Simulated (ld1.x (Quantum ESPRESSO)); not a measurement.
**Pseudopotential generation for Pm: PAW, PBEsol**

Aim: build the potential from the settings below, then test how well it stands in for the atom: other configurations, scattering, ghost states and the plane-wave cutoff that it needs.

Program: ld1.x (Quantum ESPRESSO) 7.5. Reference atom: PBEsol, scalar-relativistic, spherical and spin-unpolarised. All values are calculated.

### Step 1. The design

Typed settings, in words:

- element: promethium (Pm, Z = 61)
- type: PAW
- frozen core: [Kr] 4d10
- valence charge: 15
- reference configuration: 4f5 5s2 5p6 5d0 6s2 6p0
- partial waves: 5s (bound): rcut 2.00, rcutus 2.55 bohr; 6s (bound): rcut 2.00, rcutus 2.55 bohr; 5p (bound): rcut 3.35, rcutus 3.60 bohr; 6p (bound, empty): rcut 3.35, rcutus 3.60 bohr; 5d (bound, empty): rcut 2.25, rcutus 2.50 bohr; 5d channel at 4.95 Ry: rcut 2.25, rcutus 2.50 bohr; 4f (bound): rcut 0.80, rcutus 0.90 bohr; 4f channel at 0.6 Ry: rcut 0.80, rcutus 0.90 bohr
- local potential: all-electron potential smoothed inside 1.75 bohr (lloc = -1)
- core correction: a·sin(br)/r model core, default radius (core density twice the valence density)
- augmentation charge: PSQ, inside the norm-conserving radii

The nodes and maxima of the atom's own shells, from an earlier all-electron run, set the scale for the radii.

All-electron outer shells of the reference configuration (PBEsol, scalar-relativistic, ld1.x):

| shell | level (eV) | outermost node (bohr) | outermost maximum (bohr) |
| --- | --- | --- | --- |
| 4p | -236.42 | 0.31 | 0.58 |
| 4d | -122.65 | 0.29 | 0.60 |
| 5s | -41.90 | 0.70 | 1.29 |
| 5p | -22.68 | 0.75 | 1.46 |
| 6s | -3.56 | 1.73 | 3.72 |
| 4f | -2.19 | – | 0.64 |
| 5d | -1.82 | 0.86 | 2.20 |
| 6p | -1.20 | 2.09 | 4.96 |

### Step 2. Generation

The input, Pm.in:

```
 &input
   title='Pm', zed=61., rel=1, dft='PBESOL', iswitch=3,
   config='[Xe] 4f5 5d0 6s2 6p0',
   nld=4, rlderiv=3.90, eminld=-5.0, emaxld=5.0, deld=0.02
 /
 &inputp
   pseudotype=3, lpaw=.true., tm=.true., lloc=-1, rcloc=1.75,
   nlcc=.true.,
   which_augfun='PSQ', rmatch_augfun_nc=.true.,
   file_pseudopw='Pm.UPF', file_wfcaegen='ae.wfc', file_wfcncgen='nc.wfc', file_beta='beta', file_chi='chi', file_wfcusgen='us.wfc'
 /
8
5S  1  0   2.00   0.00  2.00  2.55  0.0
6S  2  0   2.00   0.00  2.00  2.55  0.0
5P  2  1   6.00   0.00  3.35  3.60  0.0
6P  3  1   0.00   0.00  3.35  3.60  0.0
5D  3  2   0.00   0.00  2.25  2.50  0.0
5D  3  2   0.00   4.95  2.25  2.50  0.0
4F  4  3   5.00   0.00  0.80  0.90  0.0
4F  4  3   0.00   0.60  0.80  0.90  0.0
 &test
   configts(1)='4f5 5s2 5p6 5d0 6s2 6p0'
 /
```

The run is started by

```bash
$ ld1.x < Pm.in > Pm.out
```

Output in Pm.out (without the banner and most projector matrices):

```text
     Program LD1 v.7.5
     --------------------------- All-electron run ----------------------------

     Pm
     scalar relativistic calculation

     atomic number is 61.00
     dft =PBESOL   lsd =0 sic =0 latt =0  beta=0.20 tr2=1.0E-14
     Exchange-correlation= PBESOL
                           (   1   4  10   8   0   0   0)
     mesh =1259 r(mesh) = 100.89962 a.u. xmin = -7.00 dx = 0.01250
     1 Ry =  13.60569312 eV, c = 137.03599908

     n l     nl                  e(Ry)          e(Ha)          e(eV)
     1 0     1S 1( 2.00)     -3307.7980     -1653.8990    -45004.8849
     2 0     2S 1( 2.00)      -537.8279      -268.9140     -7317.5214
     2 1     2P 1( 6.00)      -480.3455      -240.1727     -6535.4329
     3 0     3S 1( 2.00)      -117.2656       -58.6328     -1595.4799
     3 1     3P 1( 6.00)       -99.2193       -49.6096     -1349.9467
     4 0     4S 1( 2.00)       -23.2987       -11.6493      -316.9948
     4 1     4P 1( 6.00)       -17.3763        -8.6882      -236.4169
     3 2     3D 1(10.00)       -74.4760       -37.2380     -1013.2979
     5 0     5S 1( 2.00)        -3.0796        -1.5398       -41.8998
     5 1     5P 1( 6.00)        -1.6672        -0.8336       -22.6827
     4 2     4D 1(10.00)        -9.0146        -4.5073      -122.6504
     4 3     4F 1( 5.00)        -0.1609        -0.0804        -2.1889
     5 2     5D 1( 0.00)        -0.1337        -0.0668        -1.8190
     6 0     6S 1( 2.00)        -0.2617        -0.1308        -3.5602
     6 1     6P 1( 0.00)        -0.0885        -0.0442        -1.2039

     final scf error:  3.7E-15 reached in  30 iterations

     Etot =  -20033.942865 Ry,  -10016.971433 Ha, -272575.678671 eV

     Ekin =   21368.025949 Ry,   10684.012974 Ha,  290726.803703 eV
     Encl =  -48721.619738 Ry,  -24360.809869 Ha, -662891.406605 eV
     Eh   =    7769.673259 Ry,    3884.836630 Ha,  105711.790028 eV
     Exc  =    -450.022336 Ry,    -225.011168 Ha,   -6122.865797 eV

     normalization and overlap integrals

     s(1S/1S) =  1.000000  <r> =   0.0232  <r2> =    0.0007  r(max) =   0.0148
     s(2S/2S) =  1.000000  <r> =   0.0990  <r2> =    0.0116  r(max) =   0.0843
     s(2P/2P) =  1.000000  <r> =   0.0871  <r2> =    0.0093  r(max) =   0.0673
     s(3S/3S) =  1.000000  <r> =   0.2606  <r2> =    0.0776  r(max) =   0.2379
     s(3P/3P) =  1.000000  <r> =   0.2589  <r2> =    0.0777  r(max) =   0.2350
     s(4S/4S) =  1.000000  <r> =   0.5930  <r2> =    0.3969  r(max) =   0.5497
     s(4P/4P) =  1.000000  <r> =   0.6280  <r2> =    0.4485  r(max) =   0.5779
     s(3D/3D) =  1.000000  <r> =   0.2363  <r2> =    0.0657  r(max) =   0.1924
     s(5S/5S) =  1.000000  <r> =   1.4399  <r2> =    2.3337  r(max) =   1.2861
     s(5P/5P) =  1.000000  <r> =   1.6938  <r2> =    3.2656  r(max) =   1.4574
     s(4D/4D) =  1.000000  <r> =   0.6885  <r2> =    0.5502  r(max) =   0.6000
     s(4F/4F) =  1.000000  <r> =   1.0681  <r2> =    1.6274  r(max) =   0.6387
     s(5D/5D) =  1.000000  <r> =   3.3122  <r2> =   13.7275  r(max) =   2.2015
     s(6S/6S) =  1.000000  <r> =   4.3556  <r2> =   21.5269  r(max) =   3.7215
     s(6P/6P) =  1.000000  <r> =   6.0311  <r2> =   41.8377  r(max) =   4.9611

     ------------------------ End of All-electron run ------------------------

     --------------------- Generating PAW atomic setup --------------------

      Generating local potential from pseudized AE potential:
      Matching radius rcloc =   1.7500

      Local pseudo, rcloc= 1.758 Estimated cut-off energy=     8.07 Ry

      Computing core charge for nlcc:

       r > 0.94 : true rho core
       r < 0.94 : rho core = a sin(br)/r    a=  27.27  b=   2.84

      Integrated core pseudo-charge :  11.77
      Wfc-us  5S rcutus= 2.558  Estimated cut-off energy=     8.65 Ry
      Wfc-us  6S rcutus= 2.558  Estimated cut-off energy=    17.60 Ry
      Wfc-us  5P rcutus= 3.630  Estimated cut-off energy=     6.81 Ry
      Wfc-us  6P rcutus= 3.630  Estimated cut-off energy=    12.75 Ry
      Wfc-us  5D rcutus= 2.495  Estimated cut-off energy=    18.00 Ry
      Wfc-us  5D rcutus= 2.495  Estimated cut-off energy=    17.38 Ry
      Wfc-us  4F rcutus= 0.895  Estimated cut-off energy=   193.29 Ry
      Wfc-us  4F rcutus= 0.895  Estimated cut-off energy=   196.06 Ry

     Required augmentation: PSQ   radius:    3.600000

     Q pseudized with Bessel functions
     Expected ecutrho=     859.7270 due to l1=  3   l2=  3

     Estimated PAW energy = -561.673460 Ryd

     The PAW screened D coefficients
     5.75325     4.41247     0.00000     0.00000     0.00000     0.00000
     0.00000     0.00000
     4.41247     2.76077     0.00000     0.00000     0.00000     0.00000
     0.00000     0.00000
     0.00000     0.00000    -1.05300     0.96887     0.00000     0.00000
     0.00000     0.00000
     0.00000     0.00000     0.96887     1.70131     0.00000     0.00000
     0.00000     0.00000
     0.00000     0.00000     0.00000     0.00000     0.19285     0.16026
     0.00000     0.00000
     0.00000     0.00000     0.00000     0.00000     0.16026     0.69142
     0.00000     0.00000
     0.00000     0.00000     0.00000     0.00000     0.00000     0.00000
    -9.29888    -6.44521
     0.00000     0.00000     0.00000     0.00000     0.00000     0.00000
    -6.44521    -4.47418

     The PAW descreened D coefficients (US)
     1.80701     0.28998     0.00000     0.00000     0.00000     0.00000
     0.00000     0.00000
     0.28998    -0.63724     0.00000     0.00000     0.00000     0.00000
     0.00000     0.00000
     0.00000     0.00000     4.47648    -0.54475     0.00000     0.00000
     0.00000     0.00000
     0.00000     0.00000    -0.54475    -3.78156     0.00000     0.00000
     0.00000     0.00000
     0.00000     0.00000     0.00000     0.00000     0.37082     0.32257
     0.00000     0.00000
     0.00000     0.00000     0.00000     0.00000     0.32257     2.51723
     0.00000     0.00000
     0.00000     0.00000     0.00000     0.00000     0.00000     0.00000
    -5.79797    -3.92880
     0.00000     0.00000     0.00000     0.00000     0.00000     0.00000
    -3.92880    -2.65668

     ------------------- End of pseudopotential generation -------------------

     [... the all-electron block is printed once more ...]


     Computing logarithmic derivative in   3.88800
     Computing logarithmic derivative in   3.88800
     Computing the partial wave expansion
     R is outside the sphere for l=    0 j= 0.00
     R is outside the sphere for l=    0 j= 0.00
     R is outside the sphere for l=    1 j= 0.00
     R is outside the sphere for l=    1 j= 0.00
     R is outside the sphere for l=    2 j= 0.00
     R is outside the sphere for l=    2 j= 0.00
     R is outside the sphere for l=    3 j= 0.00
     R is outside the sphere for l=    3 j= 0.00

     ---------------------- Testing the pseudopotential ----------------------

     Pm
     scalar relativistic calculation

     atomic number is 61.00   valence charge is 15.00
     dft = SLA  PW   PSX  PSC   lsd =0 sic =0 latt =0  beta=0.20 tr2=1.0E-14
     mesh =1259 r(mesh) = 100.89962 xmin = -7.00 dx = 0.01250

     n l     nl             e AE (Ry)        e PS (Ry)    De AE-PS (Ry)
     4 3     4F   1( 5.00)       -0.16088       -0.16097        0.00009
     1 0     5S   1( 2.00)       -3.07958       -3.07964        0.00006
     2 1     5P   1( 6.00)       -1.66715       -1.66721        0.00006
     3 2     5D   1( 0.00)       -0.13369       -0.13373        0.00004
     2 0     6S   1( 2.00)       -0.26167       -0.26169        0.00002
     3 1     6P   1( 0.00)       -0.08849       -0.08851        0.00002

     eps = 7.3E-15  iter =  6

     Etot =  -20033.942865 Ry,  -10016.971433 Ha, -272575.678671 eV
     Etotps =  -561.673463 Ry,    -280.836732 Ha,   -7641.956774 eV

     Ekin =     266.502033 Ry,     133.251016 Ha,    3625.944874 eV
     Encl =    -501.729655 Ry,    -250.864828 Ha,   -6826.379718 eV
     Ehrt =     123.576350 Ry,      61.788175 Ha,    1681.341901 eV
     Ecxc =    -450.022191 Ry,    -225.011096 Ha,   -6122.863832 eV
     (Ecc =     -25.195361 Ry,     -12.597680 Ha,    -342.800347 eV)

     ---------------------- End of pseudopotential test ----------------------
```

It took 5.3 s on 1 thread of Neoverse-V1, shared host. This counts the later configuration tests of the new file too.

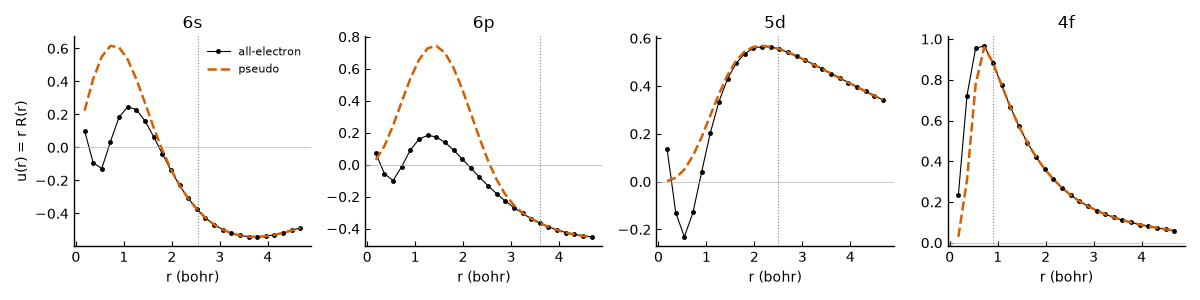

Bound waves of the atom and their pseudo partners (6s, 6p, 5d, 4f), with the matching radii dotted. The curves join 26 sampled radii, too few to resolve the innermost nodes.

### Step 3. Transferability test

The input, Pm.test.in:

```
 &input
   title='Pm', zed=61., rel=1, dft='PBESOL', iswitch=2,
   config='[Xe] 4f5 5d0 6s2 6p0'
 /
 &test
   file_pseudo='Pm.UPF', nconf=8,
   configts(1)='4f5 5s2 5p6 5d0 6s2 6p0',
   configts(2)='4f5 5s2 5p6 5d0 6s1 6p0',
   configts(3)='4f5 5s2 5p6 5d0 6s0 6p0',
   configts(4)='4f4 5s2 5p6 5d0 6s0 6p0',
   configts(5)='4f5 5s2 5p6 5d1 6s1 6p0',
   configts(6)='4f5 5s2 5p6 5d0 6s1 6p1',
   configts(7)='4f5 5s1 5p6 5d0 6s2 6p0',
   configts(8)='4f6 5s2 5p6 5d0 6s0 6p0'
 /
```

The run is started by

```bash
$ ld1.x < Pm.test.in > Pm.test.out
```

Pm.test.out, the pseudopotential blocks, each with the warnings that came before it:

```text
     ---------------------- Testing the pseudopotential ----------------------

     Pm
     scalar relativistic calculation

     atomic number is 61.00   valence charge is 15.00
     dft =SLA  PW   PSX  PSC   lsd =0 sic =0 latt =0  beta=0.20 tr2=1.0E-14
     mesh =1259 r(mesh) = 100.89962 xmin = -7.00 dx = 0.01250

     n l     nl             e AE (Ry)        e PS (Ry)    De AE-PS (Ry)
     4 3     4F   1( 5.00)       -0.16088       -0.16097        0.00009
     1 0     5S   1( 2.00)       -3.07958       -3.07964        0.00006
     2 1     5P   1( 6.00)       -1.66715       -1.66721        0.00006
     3 2     5D   1( 0.00)       -0.13369       -0.13373        0.00004
     2 0     6S   1( 2.00)       -0.26167       -0.26169        0.00002
     3 1     6P   1( 0.00)       -0.08849       -0.08851        0.00002

     eps = 8.1E-15  iter =  6

     Etot =  -20033.942866 Ry,  -10016.971433 Ha, -272575.678672 eV
     Etotps =  -561.673463 Ry,    -280.836732 Ha,   -7641.956778 eV

     Ekin =     266.502032 Ry,     133.251016 Ha,    3625.944867 eV
     Encl =    -501.729655 Ry,    -250.864827 Ha,   -6826.379715 eV
     Ehrt =     123.576350 Ry,      61.788175 Ha,    1681.341902 eV
     Ecxc =    -450.022191 Ry,    -225.011096 Ha,   -6122.863832 eV
     (Ecc =     -25.195361 Ry,     -12.597680 Ha,    -342.800347 eV)

     ---------------------- End of pseudopotential test ----------------------

     ---------------------- Testing the pseudopotential ----------------------

     Pm
     [...]
     n l     nl             e AE (Ry)        e PS (Ry)    De AE-PS (Ry)
     4 3     4F   1( 5.00)       -0.60282       -0.60714        0.00433
     1 0     5S   1( 2.00)       -3.52678       -3.52988        0.00310
     2 1     5P   1( 6.00)       -2.11321       -2.11580        0.00259
     3 2     5D   1( 0.00)       -0.53494       -0.53608        0.00114
     2 0     6S   1( 1.00)       -0.61061       -0.61092        0.00031
     3 1     6P   1( 0.00)       -0.38535       -0.38839        0.00304

     eps = 1.5E-15  iter = 16

     Etot =  -20033.509903 Ry,  -10016.754951 Ha, -272569.787911 eV
     Etotps =  -561.240237 Ry,    -280.620119 Ha,   -7636.062435 eV
     dEtot_ae =       0.432963 Ry
     dEtot_ps =       0.433226 Ry,   Delta E=      -0.000263 Ry

     [...]
     ---------------------- End of pseudopotential test ----------------------

     ---------------------- Testing the pseudopotential ----------------------

     Pm
     [...]
     n l     nl             e AE (Ry)        e PS (Ry)    De AE-PS (Ry)
     4 3     4F   1( 5.00)       -1.11842       -1.14414        0.02572  !
     1 0     5S   1( 2.00)       -4.04851       -4.06845        0.01995  !
     2 1     5P   1( 6.00)       -2.63052       -2.64663        0.01611  !
     3 2     5D   1( 0.00)       -0.99548       -1.00468        0.00920  !
     2 0     6S   1( 0.00)       -0.98657       -0.99049        0.00391
     3 1     6P   1( 0.00)       -0.70339       -0.73037        0.02698  !

     eps = 3.5E-15  iter = 14

     Etot =  -20032.713119 Ry,  -10016.356560 Ha, -272558.947124 eV
     Etotps =  -560.441556 Ry,    -280.220778 Ha,   -7625.195830 eV
     dEtot_ae =       1.229746 Ry
     dEtot_ps =       1.231907 Ry,   Delta E=      -0.002161 Ry

     [...]
     ---------------------- End of pseudopotential test ----------------------

     BEWARE! Errors in PS-KS equations
     Warning: n=1, l=0 expected 0 nodes, found 1
     Warning: n=2, l=0 expected 1 nodes, found 4
     Warning: n=2, l=1 expected 0 nodes, found 2
     ---------------------- Testing the pseudopotential ----------------------

     Pm
     [...]
     n l     nl             e AE (Ry)        e PS (Ry)    De AE-PS (Ry)
     4 3     4F   1( 4.00)       -2.33017       -0.23528       -2.09489  !
     1 0     5S   1( 2.00)       -5.09507       -5.09507        0.00000
     2 1     5P   1( 6.00)       -3.60648       -2.37944       -1.22704  !
     3 2     5D   1( 0.00)       -1.78275       -1.78275        0.00000
     2 0     6S   1( 0.00)       -1.57768       -1.57768        0.00000
     3 1     6P   1( 0.00)       -1.21223       -1.21223        0.00000

     eps = 7.9E-17  iter = 15

     Etot =  -20031.005277 Ry,  -10015.502639 Ha, -272535.710750 eV
     Etotps =  -449.010458 Ry,    -224.505229 Ha,   -6109.098503 eV
     dEtot_ae =       2.937588 Ry
     dEtot_ps =     112.663005 Ry,   Delta E=    -109.725417 Ry

     [...]
     ---------------------- End of pseudopotential test ----------------------

     ---------------------- Testing the pseudopotential ----------------------

     Pm
     [...]
     n l     nl             e AE (Ry)        e PS (Ry)    De AE-PS (Ry)
     4 3     4F   1( 5.00)       -0.08307       -0.07080       -0.01226  !
     1 0     5S   1( 2.00)       -2.99449       -2.98657       -0.00792  !
     2 1     5P   1( 6.00)       -1.58756       -1.58147       -0.00609  !
     3 2     5D   1( 1.00)       -0.08883       -0.08847       -0.00036
     2 0     6S   1( 1.00)       -0.23271       -0.23383        0.00112
     3 1     6P   1( 0.00)       -0.07536       -0.07677        0.00142

     eps = 8.3E-15  iter = 18

     Etot =  -20033.806097 Ry,  -10016.903048 Ha, -272573.817836 eV
     Etotps =  -561.535680 Ry,    -280.767840 Ha,   -7640.082143 eV
     dEtot_ae =       0.136769 Ry
     dEtot_ps =       0.137783 Ry,   Delta E=      -0.001014 Ry

     [...]
     ---------------------- End of pseudopotential test ----------------------

     ---------------------- Testing the pseudopotential ----------------------

     Pm
     [...]
     n l     nl             e AE (Ry)        e PS (Ry)    De AE-PS (Ry)
     4 3     4F   1( 5.00)       -0.25162       -0.24358       -0.00803  !
     1 0     5S   1( 2.00)       -3.17417       -3.16834       -0.00582  !
     2 1     5P   1( 6.00)       -1.76060       -1.75369       -0.00691  !
     3 2     5D   1( 0.00)       -0.20251       -0.19807       -0.00444
     2 0     6S   1( 1.00)       -0.31148       -0.30853       -0.00295
     3 1     6P   1( 1.00)       -0.13092       -0.13190        0.00098

     eps = 2.2E-15  iter = 34

     Etot =  -20033.766071 Ry,  -10016.883036 Ha, -272573.273264 eV
     Etotps =  -561.498223 Ry,    -280.749111 Ha,   -7639.572508 eV
     dEtot_ae =       0.176794 Ry
     dEtot_ps =       0.175241 Ry,   Delta E=       0.001554 Ry

     [...]
     ---------------------- End of pseudopotential test ----------------------
```

3 tests gave no usable energy difference (4f4 5s2 5p6 5d0 6s0 6p0; 4f5 5s1 5p6 5d0 6s2 6p0; 4f6 5s2 5p6 5d0 6s0 6p0); the test run stopped with "negative rho".

The tests as a table, with energies relative to 4f5 5s2 5p6 5d0 6s2 6p0. The frozen-core shift comes from a second all-electron run, not shown, with the core orbitals held at their reference shape; it is that run's ΔE less the relaxed one.

| valence configuration | charge | ΔE all-electron (eV) | error AE − PS (meV) | frozen-core shift (meV) |
| --- | --- | --- | --- | --- |
| 4f5 5s2 5p6 5d0 6s1 6p0 | +1 | 5.891 | -3.6 | +2.8 |
| 4f5 5s2 5p6 5d0 6s0 6p0 | +2 | 16.732 | -29 | +6.9 |
| 4f5 5s2 5p6 5d1 6s1 6p0 | 0 | 1.861 | -14 | +1.1 |
| 4f5 5s2 5p6 5d0 6s1 6p1 | 0 | 2.405 | +21 | +1.2 |

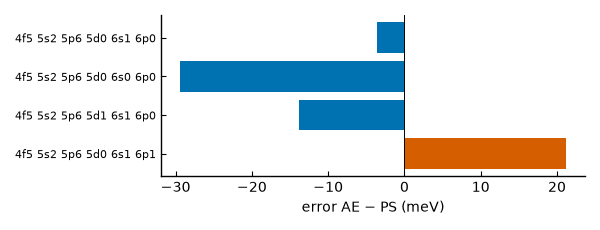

Error of the potential in each test configuration.

### Step 4. Scattering by logarithmic derivatives

Taken from the files of the generation run. The phase is arctan(r·u′/u) with u = r·R, unwrapped, with energies in Ry. A pole is an energy at which the radial function vanishes at the test radius. The pseudo phase is shifted by a multiple of π to meet the all-electron one at the reference energy. Levels narrower than the energy grid can be missing from the poles. Left out: p, where the overlap operator is not positive , so their phases aren't trusted. The last column is the largest difference on the grid between −1 and +1 Ry.

| channel | radius (bohr) | reference (Ry) | poles AE | poles PS | window around the reference with phases within 0.05 rad (Ry) | largest difference near zero (rad) |
| --- | --- | --- | --- | --- | --- | --- |
| s | 3.89 | -0.26 | -3.07, 0.77, 4.98 | -3.07, 0.77, 3.57 | below 2.0 | 0.002 |
| d | 3.89 | -0.13 | 0.17, 3.02 | 0.17, 3.01 | below 1.3 | 0.009 |
| f | 3.89 | -0.16 | -0.14, 1.99 | -0.14, 1.99 | the whole range | 0.000 |

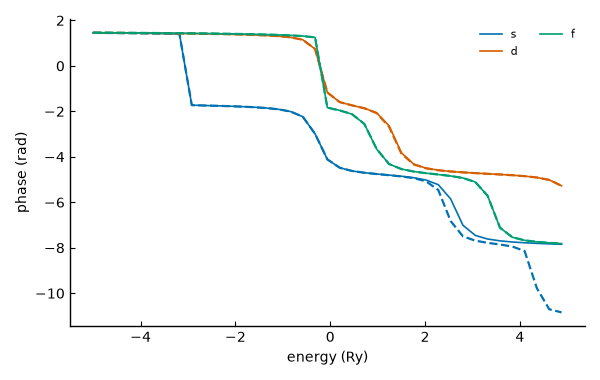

Phases by channel: all-electron solid, pseudo dashed.

### Step 5. Plane-wave convergence, by spherical Bessel functions

A separate test, outside the generator: the pseudo-atom's Hamiltonian at the reference potential is diagonalised in spherical Bessel functions j_l(qr) that vanish at 20 bohr, with q² up to the cutoff.

No cutoffs are read. The overlap operator is not positive in p (lowest eigenvalue -0.902), so the test is not defined there. The ghost test is not conclusive.

### Step 6. Outcome

```
                                                quantity                                                    value
                                                 cutoffs                                           not determined
                                            bound ghosts                                           not determined
                            largest test error (AE − PS)  -29 meV, for 4f5 5s2 5p6 5d0 6s0 6p0 (3 tests unsolved)
largest phase difference near zero energy, channels read                                                0.009 rad
         lowest eigenvalue of the overlap (Bessel basis)                                               -0.902 (p)
               density cutoff estimated by the generator                                                   860 Ry
```

What this shows: The overlap operator is not positive definite in p, so a plane-wave run would break down once the basis is large enough. The worst unpolarised test, 4f5 5s2 5p6 5d0 6s0 6p0, is off by 29 meV on 16.7 eV; by total energies transferability rates as fair where solved. Freezing the core alone would shift it much less, so the error comes from the pseudisation. The test run broke off, so later configurations gave nothing; the verdict rests on few tests. No cutoffs are read. Ghosts could not be judged. Near zero energy the phases of the channels with partial waves that could be evaluated agree within 0.009 rad. These are tests on the free atom; a crystal test is still owed.
